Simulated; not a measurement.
## B on Au(111): change of the work function

Aim: the work function of Au(111) at several coverages of B (fcc site), and the dipole that each adsorbate carries.

Program: an electronic-structure code. Level of theory: plane-wave DFT, PBE, built-in PAW. Results are calculated unless marked as measured.

## 1. The structure

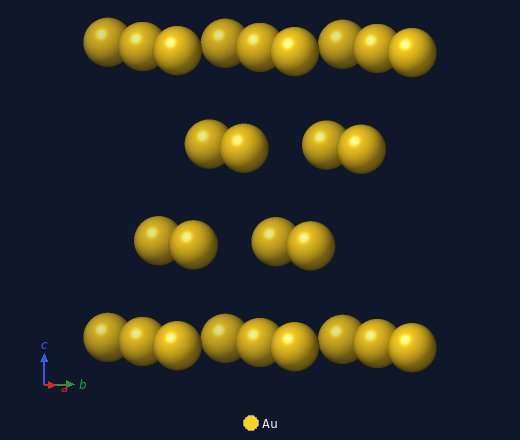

The cell as given, from the side, with the c axis up (gold yellow). 2×2×1 cells are drawn. Some periodic images of atoms are drawn too.

The cell holds 4 atoms: 4 Au. Its edges and angles: a = 2.885 Å, b = 2.885 Å, c = 25.067 Å, α = 90.0°, β = 90.0°, γ = 60.0°. Vacuum lies along c.

As a file:

```cif
data_structure
_symmetry_space_group_name_H-M 'P 1'
_symmetry_Int_Tables_number 1
_cell_length_a 2.8850
_cell_length_b 2.8850
_cell_length_c 25.0668
_cell_angle_alpha 90.000
_cell_angle_beta 90.000
_cell_angle_gamma 60.000
_cell_volume 180.68
loop_
_atom_site_label
_atom_site_type_symbol
_atom_site_fract_x
_atom_site_fract_y
_atom_site_fract_z
_atom_site_occupancy
Au1 Au 0.00000 0.00000 0.35904 1
Au2 Au 0.33333 0.33333 0.45301 1
Au3 Au 0.66667 0.66667 0.54699 1
Au4 Au 0.00000 0.00000 0.64096 1
```

## 2. The clean slab

The bare slab comes first, as the zero from which every change is counted. The two lowest layers are held at bulk places and the upper ones relax. The dipole correction removes the false field that a one-sided slab makes across the periodic vacuum, so each face gets a flat vacuum level of its own.

input.yaml reads:

```yaml
crystal:
  lattice:
    - [2.8849956672, 0.0, 0.0]
    - [1.4424978336, 2.4984795376, 0.0]
    - [0.0, 0.0, 25.0667672949]
  atoms:
    - { symbol: Au, position: [0.0, 0.0, 0.3590411118] }
    - { symbol: Au, position: [0.3333333333, 0.3333333333, 0.4530137039] }
    - { symbol: Au, position: [0.6666666667, 0.6666666667, 0.5469862961] }
    - { symbol: Au, position: [0.0, 0.0, 0.6409588882] }
kpoints:
  mp_grid: { grid: [12, 12, 1] }
hamiltonian:
  xc: pbe
scf:
  occupations: { method: fermi_dirac, width: 0.1 }
  convergence: { dr2_threshold: 1.0e-08 }
efield:
  axis: 3
  dipole_correction: true
  ramp_position: 0.97
  ramp_width: 0.06
relax:
  f_tol: 0.02
  max_steps: 60
  constraints: [{ sites: [0, 1] }]
output:
  write_potential: true
  write_density: true
  volumetric_format: npy
```

On the command line:

```
dft run input.yaml --threads 4 --pin off --max-ram 16384MiB --backend cpu --events-out ev --progress --plain --runs-dir out
```

Numbers of over 12 decimals in the logs are rounded to 6 here.

Log:

```text
Engine: dft, aarch64-unknown-linux-gnu
Pseudopotentials: kind: paw
Pseudopotential: Au, paw, valence charge 19, recommended cutoff 420 eV (normal), Au.paw
Functional definition: PBE
  parameter kappa = 0.804
  parameter beta = 0.066725
  exchange = pbe_x(kappa = kappa, mu = beta*pi^2/3)
  correlation = pbe_c(beta = beta)
Crystal: 4 atoms, lattice volume = 180.684 Å³
Basis set: ecut = 420 eV, 3551 PW (Γ), exchange–correlation on 40×40×360 points (8 copies of the dense FFT grid, shifted against one another)
Bands: 46, of which v1, the nominal top of the filled ones, is band 38 counted from 1 (37 counted from 0)
Symmetry: 6 space group operations
k-points: 19 of 144 (time reversal used)
Non-local potential: Au, projectors of the file, l = 0: 3, l = 1: 2, l = 2: 2, l = 3: 1
PAW form: soft (Blöchl's): semilocal exchange-correlation on the pseudo side does not see the compensation charge
PAW one-centre angular grid: Au, 590 points (default); XC on 64 Gauss nodes
Initial density: superposition of atomic densities (neutral atoms: chi_scale 0, normalization atom), corrected by the library's trained network
Initial wavefunctions: pseudopotential atomic-orbital guess
Functional: x = pbe(κ = 0.804, μ = 0.219515), c = pbe(β = 0.066725)
SCF iter   1: F=—  HF=-52596.643584 eV  |F-HF|=—  |Δ(HF+E_count)|=         —  Δρ=2.65e-3  dr2=1.90e-1  ethr=1.77e-3  p=0.000 e·Å  D=2.37e-14 V/Å  ΔV_dip=-0.00 eV  dr2_dipole=3.36e-8  V_vac-E_F(+/−)=4.66/4.66 eV  ⟨swp⟩=8.5  Hψ=3805  notcnv=0  defer=13
efield: sawtooth ramp at fractional position 0.9700 (set: `efield.ramp_position`, or a place that a band, a saddle search or an elastic batch's reference lends), width 0.0600; the density the first Hamiltonian is built on has a dipole p = 0.000 e·Å; the dipole correction subtracts the counter field D = 2.37e-14 V/Å, which shifts the + side's vacuum level by -0.00 eV against the − side's; the planar-averaged density in the ramp window peaks in size at 8.1e-6 e/Å³
preconditioner: auto → LDOS  [metal: Δε(μ)=0.172 eV  Ē_g=9.110 eV  σ=0.100 eV  W_gap=0.38  n_scr=18 (ndim 8)  ℏωp=18.3 eV  f_vac=0.579  D(μ)=1.84/eV (n_scr^D=10)  β→1.0]
SCF iter   2: F=—  HF=-52596.644384 eV  |F-HF|=—  |Δ(HF+E_count)|=   8.00e-4  Δρ=2.54e-3  dr2=2.99e-2  ethr=2.50e-4  p=-0.000 e·Å  D=-4.26e-5 V/Å  ΔV_dip=0.00 eV  dr2_dipole=1.07e-8  V_vac-E_F(+/−)=5.15/5.15 eV  ⟨swp⟩=2.2  Hψ=1469  notcnv=0  defer=30
SCF iter   3: F=—  HF=-52596.638979 eV  |F-HF|=—  |Δ(HF+E_count)|=   5.40e-3  Δρ=5.04e-4  dr2=1.80e-3  ethr=3.94e-5  p=-0.000 e·Å  D=-1.46e-5 V/Å  ΔV_dip=0.00 eV  dr2_dipole=1.41e-8  V_vac-E_F(+/−)=5.06/5.05 eV  ⟨swp⟩=2.0  Hψ=1309  notcnv=0  defer=30
SCF iter   4: F=—  HF=-52596.638909 eV  |F-HF|=—  |Δ(HF+E_count)|=   6.97e-5  Δρ=2.39e-4  dr2=4.64e-4  ethr=2.37e-6  p=-0.000 e·Å  D=-5.97e-6 V/Å  ΔV_dip=0.00 eV  dr2_dipole=7.06e-11  V_vac-E_F(+/−)=5.08/5.08 eV  ⟨swp⟩=2.3  Hψ=1444  notcnv=0  defer=30
SCF iter   5: F=—  HF=-52596.638859 eV  |F-HF|=—  |Δ(HF+E_count)|=   5.07e-5  Δρ=6.27e-5  dr2=1.28e-5  ethr=6.10e-7  p=-0.000 e·Å  D=-2.83e-6 V/Å  ΔV_dip=0.00 eV  dr2_dipole=2.71e-11  V_vac-E_F(+/−)=5.09/5.09 eV  ⟨swp⟩=2.1  Hψ=1264  notcnv=0  defer=30
SCF iter   6: F=—  HF=-52596.638839 eV  |F-HF|=—  |Δ(HF+E_count)|=   2.00e-5  Δρ=1.93e-5  dr2=5.65e-7  ethr=1.68e-8  p=-0.000 e·Å  D=-1.46e-6 V/Å  ΔV_dip=0.00 eV  dr2_dipole=6.15e-11  V_vac-E_F(+/−)=5.09/5.09 eV  ⟨swp⟩=3.1  Hψ=1629  notcnv=0  defer=30
SCF iter   7: F=—  HF=-52596.638889 eV  |F-HF|=—  |Δ(HF+E_count)|=   5.02e-5  Δρ=6.30e-6  dr2=5.33e-8  ethr=7.43e-10  p=-0.000 e·Å  D=-6.57e-7 V/Å  ΔV_dip=0.00 eV  dr2_dipole=1.61e-11  V_vac-E_F(+/−)=5.09/5.09 eV  ⟨swp⟩=2.0  Hψ=1292  notcnv=0  defer=30
SCF iter   8: F=-52596.638889 eV  HF=-52596.638889 eV  |F-HF|=8.66e-9  |Δ(HF+E_count)|=   2.57e-7  Δρ=1.33e-6  dr2=2.76e-9  ethr=1.32e-11  p=-0.000 e·Å  D=-9.20e-8 V/Å  ΔV_dip=0.00 eV  dr2_dipole=5.08e-13  V_vac-E_F(+/−)=5.09/5.09 eV  ⟨swp⟩=10.6  Hψ=6254  notcnv=0
SCF 1 converged in 8 iterations: F = -52596.638889 eV  dr2 = 2.76e-9
  greatest PAW one-centre occupation: 1.000 electrons in one spin orbital (limit 2), on the Au atom at site 0 (counted from 0), in its partial waves of l = 0
relax step   1: F+E_penalty+E_count = -52596.63888925 eV  Δ(F+E_penalty+E_count) = +0.000e0 eV  max|allowed force component| = 4.529e-1 eV/Å  Δτ_max = 0.0000 Å  (8 SCF iters, accepted)
Initial density: handed on by an earlier stage of this run
Initial wavefunctions: those handed on with the density
iter 1 solved again at ethr=6.60e-5 eV; its pass at ethr=3.10e-3 eV (dr2=5.02e-2 eV) is discarded
SCF iter   1: F=—  HF=-52596.690385 eV  |F-HF|=—  |Δ(HF+E_count)|=         —  Δρ=5.26e-3  dr2=5.37e-2  ethr=6.60e-5  p=0.000 e·Å  D=2.10e-6 V/Å  ΔV_dip=-0.00 eV  dr2_dipole=6.16e-4  V_vac-E_F(+/−)=5.11/5.11 eV  ⟨swp⟩=2.0  Hψ=3735  notcnv=0  defer=19
efield: sawtooth ramp at fractional position 0.9700 (set: `efield.ramp_position`, or a place that a band, a saddle search or an elastic batch's reference lends), width 0.0600; the density the first Hamiltonian is built on has a dipole p = 0.000 e·Å; the dipole correction subtracts the counter field D = 2.10e-6 V/Å, which shifts the + side's vacuum level by -0.00 eV against the − side's; the planar-averaged density in the ramp window peaks in size at 1.2e-5 e/Å³
preconditioner: auto → LDOS  [metal: Δε(μ)=0.042 eV  Ē_g=9.104 eV  σ=0.100 eV  W_gap=0.10  n_scr=18 (ndim 8)  ℏωp=18.3 eV  f_vac=0.572  D(μ)=2.06/eV (n_scr^D=10)  β→1.0]
SCF iter   2: F=—  HF=-52596.694783 eV  |F-HF|=—  |Δ(HF+E_count)|=   4.40e-3  Δρ=3.93e-3  dr2=9.20e-2  ethr=6.60e-5  p=0.004 e·Å  D=3.99e-3 V/Å  ΔV_dip=-0.10 eV  dr2_dipole=1.25e-2  V_vac-E_F(+/−)=4.99/5.09 eV  ⟨swp⟩=2.4  Hψ=1486  notcnv=0  defer=19
SCF iter   3: F=—  HF=-52596.676923 eV  |F-HF|=—  |Δ(HF+E_count)|=   1.79e-2  Δρ=6.43e-4  dr2=3.08e-3  ethr=6.60e-5  p=-0.002 e·Å  D=-1.74e-3 V/Å  ΔV_dip=0.04 eV  dr2_dipole=9.43e-4  V_vac-E_F(+/−)=5.14/5.10 eV  ⟨swp⟩=2.1  Hψ=1442  notcnv=0  defer=19
SCF iter   4: F=—  HF=-52596.676895 eV  |F-HF|=—  |Δ(HF+E_count)|=   2.77e-5  Δρ=3.74e-4  dr2=7.20e-4  ethr=4.05e-6  p=-0.002 e·Å  D=-2.42e-3 V/Å  ΔV_dip=0.06 eV  dr2_dipole=5.96e-5  V_vac-E_F(+/−)=5.15/5.09 eV  ⟨swp⟩=2.1  Hψ=1311  notcnv=0  defer=22
SCF iter   5: F=—  HF=-52596.676747 eV  |F-HF|=—  |Δ(HF+E_count)|=   1.48e-4  Δρ=7.00e-5  dr2=3.56e-5  ethr=9.47e-7  p=-0.003 e·Å  D=-3.00e-3 V/Å  ΔV_dip=0.08 eV  dr2_dipole=5.36e-6  V_vac-E_F(+/−)=5.17/5.09 eV  ⟨swp⟩=2.1  Hψ=1300  notcnv=0  defer=22
[...]
efield: sawtooth ramp at fractional position 0.9700 (set: `efield.ramp_position`, or a place that a band, a saddle search or an elastic batch's reference lends), width 0.0600; the density the first Hamiltonian is built on has a dipole p = -0.003 e·Å; the dipole correction subtracts the counter field D = -2.99e-3 V/Å, which shifts the + side's vacuum level by +0.08 eV against the − side's; the planar-averaged density in the ramp window peaks in size at 1.1e-5 e/Å³
preconditioner: auto → LDOS  [metal: Δε(μ)=0.030 eV  Ē_g=9.090 eV  σ=0.100 eV  W_gap=0.07  n_scr=18 (ndim 8)  ℏωp=18.3 eV  f_vac=0.571  D(μ)=2.08/eV (n_scr^D=10)  β→1.0]
SCF iter   2: F=—  HF=-52596.680202 eV  |F-HF|=—  |Δ(HF+E_count)|=   4.92e-5  Δρ=1.03e-3  dr2=4.91e-3  ethr=7.51e-6  p=-0.001 e·Å  D=-1.07e-3 V/Å  ΔV_dip=0.03 eV  dr2_dipole=1.07e-3  V_vac-E_F(+/−)=5.12/5.09 eV  ⟨swp⟩=2.3  Hψ=1669  notcnv=0  defer=32
SCF iter   3: F=—  HF=-52596.679210 eV  |F-HF|=—  |Δ(HF+E_count)|=   9.93e-4  Δρ=1.75e-4  dr2=8.20e-5  ethr=6.46e-6  p=-0.003 e·Å  D=-2.60e-3 V/Å  ΔV_dip=0.07 eV  dr2_dipole=9.63e-6  V_vac-E_F(+/−)=5.16/5.09 eV  ⟨swp⟩=2.0  Hψ=1319  notcnv=0  defer=32
SCF iter   4: F=—  HF=-52596.679208 eV  |F-HF|=—  |Δ(HF+E_count)|=   1.73e-6  Δρ=6.40e-5  dr2=1.93e-5  ethr=1.08e-7  p=-0.003 e·Å  D=-2.59e-3 V/Å  ΔV_dip=0.06 eV  dr2_dipole=7.14e-6  V_vac-E_F(+/−)=5.15/5.09 eV  ⟨swp⟩=3.1  Hψ=1610  notcnv=0  defer=32
SCF iter   5: F=—  HF=-52596.679204 eV  |F-HF|=—  |Δ(HF+E_count)|=   3.76e-6  Δρ=3.22e-5  dr2=5.79e-6  ethr=2.54e-8  p=-0.003 e·Å  D=-2.71e-3 V/Å  ΔV_dip=0.07 eV  dr2_dipole=1.92e-6  V_vac-E_F(+/−)=5.16/5.09 eV  ⟨swp⟩=2.3  Hψ=1097  notcnv=0  defer=32
SCF iter   6: F=—  HF=-52596.679242 eV  |F-HF|=—  |Δ(HF+E_count)|=   3.76e-5  Δρ=7.79e-6  dr2=3.31e-7  ethr=7.61e-9  p=-0.003 e·Å  D=-2.76e-3 V/Å  ΔV_dip=0.07 eV  dr2_dipole=1.30e-7  V_vac-E_F(+/−)=5.16/5.09 eV  ⟨swp⟩=2.6  Hψ=1366  notcnv=0  defer=32
SCF iter   7: F=-52596.679242 eV  HF=-52596.679242 eV  |F-HF|=2.74e-8  |Δ(HF+E_count)|=   1.19e-9  Δρ=2.02e-6  dr2=8.84e-9  ethr=1.32e-11  p=-0.003 e·Å  D=-2.78e-3 V/Å  ΔV_dip=0.07 eV  dr2_dipole=7.29e-10  V_vac-E_F(+/−)=5.16/5.09 eV  ⟨swp⟩=9.0  Hψ=6701  notcnv=0
SCF 3 converged in 7 iterations: F = -52596.679242 eV  dr2 = 8.84e-9
relax step   3: F+E_penalty+E_count = -52596.67924179 eV  Δ(F+E_penalty+E_count) = -2.442e-3 eV  max|allowed force component| = 3.338e-2 eV/Å  Δτ_max = 0.0445 Å  (7 SCF iters, accepted)
SCF iter   1: F=—  HF=-52596.679314 eV  |F-HF|=—  |Δ(HF+E_count)|=         —  Δρ=2.15e-4  dr2=1.30e-4  ethr=1.62e-6  p=-0.003 e·Å  D=-2.78e-3 V/Å  ΔV_dip=0.07 eV  dr2_dipole=2.24e-5  V_vac-E_F(+/−)=5.16/5.09 eV  ⟨swp⟩=3.0  Hψ=1833  notcnv=0  defer=33
efield: sawtooth ramp at fractional position 0.9700 (set: `efield.ramp_position`, or a place that a band, a saddle search or an elastic batch's reference lends), width 0.0600; the density the first Hamiltonian is built on has a dipole p = -0.003 e·Å; the dipole correction subtracts the counter field D = -2.78e-3 V/Å, which shifts the + side's vacuum level by +0.07 eV against the − side's; the planar-averaged density in the ramp window peaks in size at 1.2e-5 e/Å³
preconditioner: auto → LDOS  [metal: Δε(μ)=0.025 eV  Ē_g=9.092 eV  σ=0.100 eV  W_gap=0.06  n_scr=18 (ndim 8)  ℏωp=18.3 eV  f_vac=0.571  D(μ)=2.08/eV (n_scr^D=10)  β→1.0]
SCF iter   2: F=—  HF=-52596.679308 eV  |F-HF|=—  |Δ(HF+E_count)|=   5.60e-6  Δρ=1.39e-4  dr2=8.08e-5  ethr=1.71e-7  p=-0.003 e·Å  D=-3.01e-3 V/Å  ΔV_dip=0.08 eV  dr2_dipole=1.10e-5  V_vac-E_F(+/−)=5.17/5.09 eV  ⟨swp⟩=2.6  Hψ=1757  notcnv=0  defer=33
SCF iter   3: F=—  HF=-52596.679289 eV  |F-HF|=—  |Δ(HF+E_count)|=   1.93e-5  Δρ=2.59e-5  dr2=1.41e-6  ethr=1.06e-7  p=-0.003 e·Å  D=-2.83e-3 V/Å  ΔV_dip=0.07 eV  dr2_dipole=1.28e-7  V_vac-E_F(+/−)=5.16/5.09 eV  ⟨swp⟩=2.0  Hψ=1266  notcnv=0  defer=33
SCF iter   4: F=—  HF=-52596.679345 eV  |F-HF|=—  |Δ(HF+E_count)|=   5.59e-5  Δρ=7.47e-6  dr2=1.30e-7  ethr=1.86e-9  p=-0.003 e·Å  D=-2.85e-3 V/Å  ΔV_dip=0.07 eV  dr2_dipole=3.26e-9  V_vac-E_F(+/−)=5.16/5.09 eV  ⟨swp⟩=2.8  Hψ=1607  notcnv=0  defer=33
SCF iter   5: F=-52596.679345 eV  HF=-52596.679345 eV  |F-HF|=1.65e-8  |Δ(HF+E_count)|=   1.93e-9  Δρ=1.59e-6  dr2=5.86e-9  ethr=1.32e-11  p=-0.003 e·Å  D=-2.84e-3 V/Å  ΔV_dip=0.07 eV  dr2_dipole=1.52e-10  V_vac-E_F(+/−)=5.16/5.09 eV  ⟨swp⟩=8.5  Hψ=6506  notcnv=0
SCF 4 converged in 5 iterations: F = -52596.679345 eV  dr2 = 5.86e-9
relax step   4: F+E_penalty+E_count = -52596.67934504 eV  Δ(F+E_penalty+E_count) = -1.032e-4 eV  max|allowed force component| = 3.323e-4 eV/Å  Δτ_max = 0.0072 Å  (5 SCF iters, accepted)
NSCF: frozen V_eff on 19 k-points
the band table was solved once a step of the walk had ended and its energy, with any forces and stress, was formed, with the checks that follow a solve (4847 applications of the Hamiltonian). They found nothing against the state; the energy, forces and stress were not computed again (output.eigenvalues in the input reference)
WARN: The input density's exchange-correlation potential varies sharply where the density is thin. Do not read a vacuum level from v_tot or v_xc, or from such a field of the output density. On a cell that repeats whose density bears no net charge and no dipole along the vacuum's axis use v_es (v_loc + v_h of the components); under efield.dipole_correction with no amplitude use v_es + v_field, which holds any external [...]
SCF converged after 5 iterations
Free energy (F): -52596.679345 eV
Harris-Foulkes:  -52596.679345 eV  (|F-HF|=1.65e-8)
Internal energy: -52596.616976 eV  (E = F + TS)
E sigma→0 (E₀):  -52596.648161 eV
Entropy (-TS):   -0.062369 eV (-15.592 meV/atom)
Fermi energy:    4.576791 eV
Dipole field:    D = -0.002861 V/Å  (p = -0.002857 e·Å, saw-weighted, corrected)
Work function:   Φ+ = 5.1611 eV   Φ− = 5.0894 eV
Levels:          The Fermi level and band energies are counted from a zero that moves with the ramp; work functions are not
--- Per-component energies (eV) ---
  E_band       = -2028.269011
  E_kinetic    = 2417.174751
  E_local      = -123812.546977  (includes V_loc(G=0)·N_el)
  E_nonlocal   = 297.482364
  E_hartree    = 60807.442107
  E_xc         = -909.996381
  E_vxc        = -1098.008811  (∫ρ·V_xc dr)
  E_paw        = -38827.364876  (= ΣΔE_a)
  E_vpaw       = -1447.265215  (= ΣTr[D̂ρ^β])
  E_aug_tail   = 0.005791  (compensation charges beyond the density's cutoff)
  E_efield     = 0.000004  (sawtooth field / dipole correction)
  E_vefield    = 0.016683  (∫n·V_field dr)
  E_ewald      = 47431.186242
  E_smearing   = -0.062369  (= −TS)
  E_closure    = 0.000000  (closes the sum)
  Σ components = -52596.679345   (vs F -52596.679345, Δ=0.00e0)
--- Forces (eV/Å), atoms counted from 1 ---
  atom   1  Au    -0.00000000     0.00000000    -0.46100372
  atom   2  Au     0.00000000    -0.00000000     0.46099678
  atom   3  Au     0.00000000    -0.00000000    -0.00028478
  atom   4  Au     0.00000000    -0.00000000     0.00033228
  max |Σ_I F_I| component: 4.06e-5 eV/Å
--- Band table (eV; the first three rows and the last of 19) ---
  k-point 0: bands = [... 34 lower, 1.7691, 2.2535, 2.2535, 2.5120, 2.5120, 3.2454, 4.5875, 8.8871, ... 4 higher]
  k-point 1: bands = [... 34 lower, 1.7913, 1.9875, 2.2470, 2.3346, 2.5176, 3.6533, 5.1813, 8.9999, ... 4 higher]
  k-point 2: bands = [... 34 lower, 1.7371, 1.7451, 2.2250, 2.5297, 2.6213, 4.3338, 6.3960, 9.3547, ... 4 higher]
  k-point 18: bands = [... 34 lower, 2.3516, 2.3787, 7.4935, 7.5162, 7.5524, 8.1112, 9.4211, 9.4522, ... 4 higher]
--- Relaxed structure (4 steps of the walk, 4 accepted, 0 SCFs on fresh bases) ---
  F+E_penalty+E_count = -52596.67934504 eV   max|allowed force component| = 3.323e-4 eV/Å
  atoms:
    - { symbol: Au, position: [0.0, 0.0, 0.359041] }
    - { symbol: Au, position: [0.333333, 0.333333, 0.453014] }
    - { symbol: Au, position: [0.666667, 0.666667, 0.550234] }
    - { symbol: Au, position: [1.4451656389014542e-17, 0, 0.649948] }
```

The job ended after 12 s (4 threads of Arm Neoverse V2, shared host; peak memory 0.66 GiB).

Relaxation path:

| step | energy less that of the first step (eV) | largest force component (eV/Å) |
| --- | --- | --- |
| 1 | 0.0000 | 0.4529 |
| 2 | -0.0379 | 0.1601 |
| 3 | -0.0404 | 0.0334 |
| 4 | -0.0405 | 0.0003 |

Forces are held to the 6 operations that the run works with; a distortion that breaks them can't arise in this run.

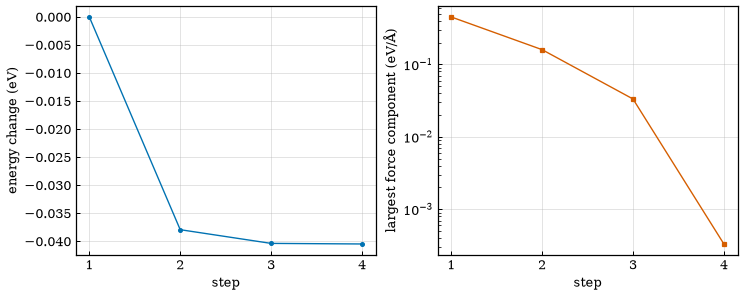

Energy and largest force along the relaxation.

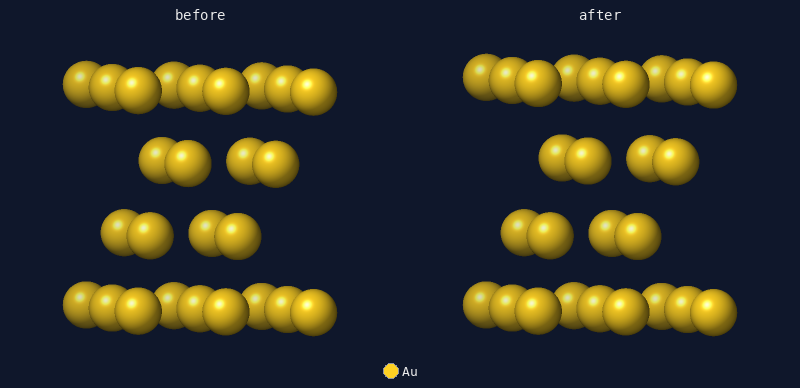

The structure before and after the relaxation, drawn at the same scale.

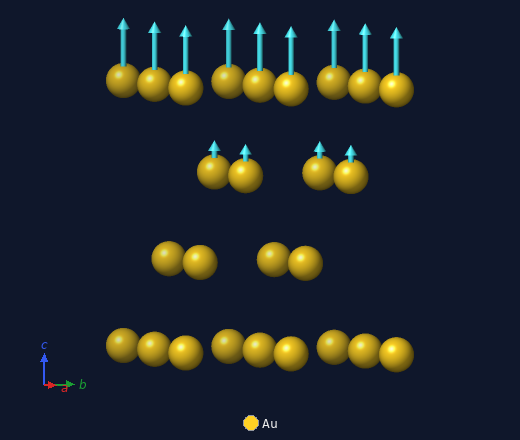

Displacements in the relaxation, exaggerated; the longest in the cell stands for 0.23 Å. 2×2×1 cells are drawn. Some periodic images of atoms are drawn too.

The atoms that moved most (Å):

| atom | dx | dy | dz | length |
| --- | --- | --- | --- | --- |
| Au4 | 0.000 | 0.000 | 0.225 | 0.225 |
| Au3 | 0.000 | 0.000 | 0.081 | 0.081 |

The relaxed structure:

```xyz
4
Lattice="2.8850 0.0000 0.0000 1.4425 2.4985 0.0000 0.0000 0.0000 25.0668" Properties=species:S:1:pos:R:3
Au    0.0000    0.0000    9.0000
Au    1.4425    0.8328   11.3556
Au    2.8850    1.6657   13.7926
Au    0.0000    0.0000   16.2921
```

Numbers from this step:

```
energy at zero smearing        : -52596.6482 eV
work function, upper face      : 5.161 eV
work function, lower face      : 5.089 eV
dipole along the normal        : -0.002857 e·Å
step between the vacuum levels : 0.07172 eV
```

Running mean over 2.356 Å of the planar mean; the ramp of the sawtooth is left out. Table of electron's electrostatic potential energy less the Fermi level by z:

| z (Å) | electron's electrostatic potential energy less the Fermi level (eV) |
| --- | --- |
| 4 | 5.09 |
| 5 | 5.09 |
| 6 | 5.03 |
| 7 | 4.02 |
| 8 | -3.47 |
| 9 | -8.30 |
| 10 | -8.66 |
| 11 | -8.73 |
| 12 | -8.28 |
| 13 | -8.13 |
| 14 | -8.47 |
| 15 | -7.31 |
| 16 | -8.13 |
| 17 | -5.77 |
| 18 | 2.69 |
| 19 | 5.02 |
| 20 | 5.15 |
| 21 | 5.16 |
| 22 | 5.16 |

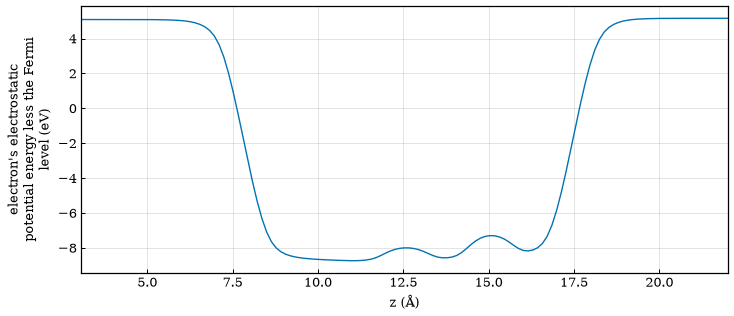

Electron's electrostatic potential energy less the Fermi level, plotted against z.

The relaxation took 4 steps and lowered the energy by 0.040 eV; the largest force on the free atoms ends at 3.3e-4 eV/Å.

The work function of the upper face is 5.16 eV.

[end of part 1 of 4]

[Logs are printed without paths, hosts, clocks, repeated set-up lines and the standing remarks that a program may print on its own settings, such as how far it seeks lower states.]

[Hosts, paths, dates, database ids (printed as entryN), source tags and the programs' standing remarks are cut or masked in the printed files.]

[Maps of the electrostatic potential energy from the program leave out the sawtooth potential of an applied field or a dipole correction, so their vacuum need not be flat; planar profiles and work functions include it.]
